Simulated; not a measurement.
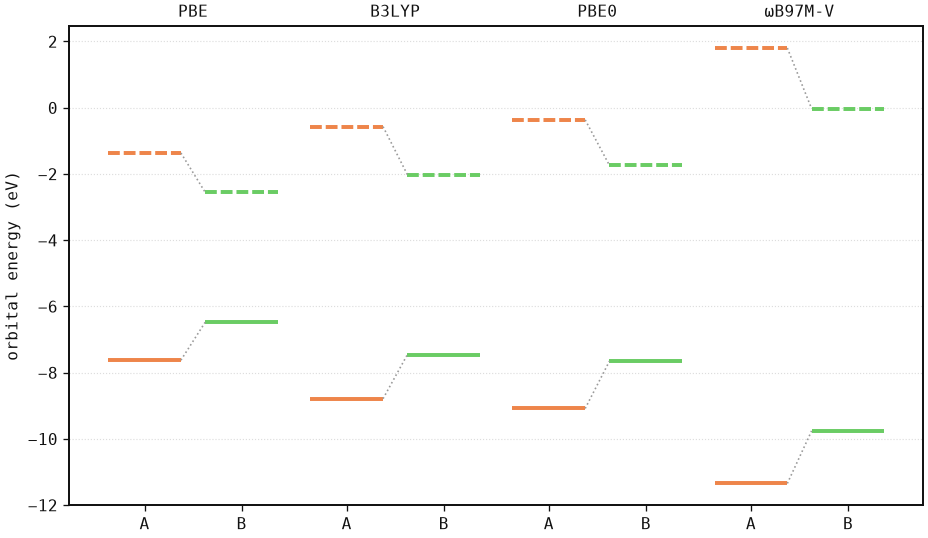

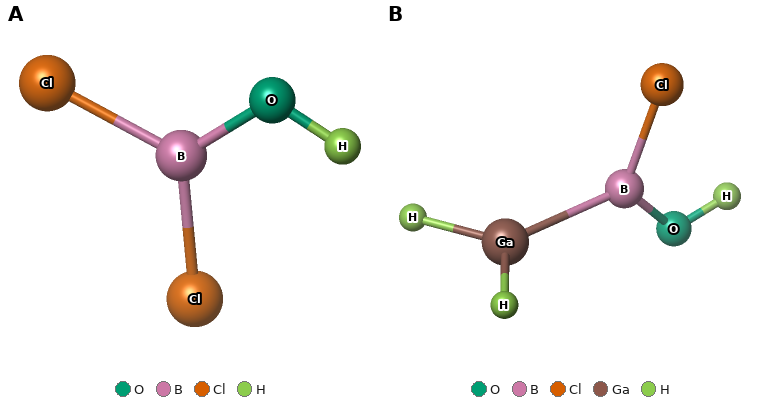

One change: A, BHOCl₂ (SMILES OB(Cl)Cl), becomes B, GaBH₃OCl (SMILES O[B](Cl)[GaH2]). Cl on B is replaced by GaH₂. HOMO (solid) and LUMO (dashed) computed in def2-TZVPP at PBE0-D4/def2-TZVP geometries, both minima by their frequencies, gas phase. Empty levels above zero depend strongly on the basis.

Question: What does the change do to HOMO and LUMO?

Answer: PBE: the HOMO rises by 1.14 eV, the LUMO falls by 1.19 eV, and the separation goes from 6.26 to 3.93 eV. B3LYP: the HOMO rises by 1.33 eV, the LUMO falls by 1.45 eV, and the separation goes from 8.22 to 5.44 eV. PBE0: the HOMO rises by 1.43 eV, the LUMO falls by 1.37 eV, and the separation goes from 8.71 to 5.91 eV. ωB97M-V: the HOMO rises by 1.59 eV, the LUMO falls by 1.83 eV, and the separation goes from 13.15 to 9.73 eV.

Question: Do the functionals agree on the effect?

Answer: They agree on the direction for both levels; the HOMO shift lies between 1.14 and 1.59 eV and the LUMO shift between −1.83 and −1.19 eV, while the separations themselves differ by up to 6.9 eV between functionals.
